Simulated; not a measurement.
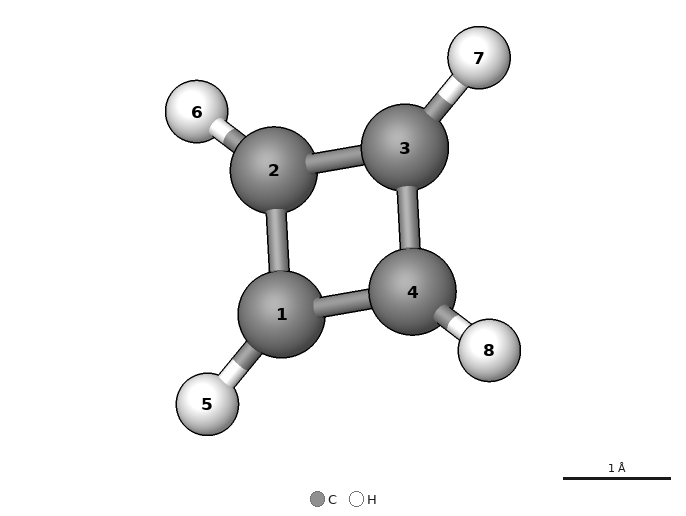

Figure made from data computed with an electronic-structure code.

The view is orthographic, and the bar gives the scale. State: charge +1, doublet. Geometry: a fixed input geometry, not necessarily a minimum.

Give an XYZ file in the frame of the picture: x to the right, y up, z towards the viewer, origin at the mean of the atomic positions.

```xyz
8
C4H4
C   -0.58  -0.79  -0.15
C   -0.65   0.57  -0.54
C    0.58   0.79   0.15
C    0.65  -0.57   0.54
H   -1.28  -1.63  -0.36
H   -1.38   1.13  -1.12
H    1.28   1.63   0.36
H    1.38  -1.13   1.13
```
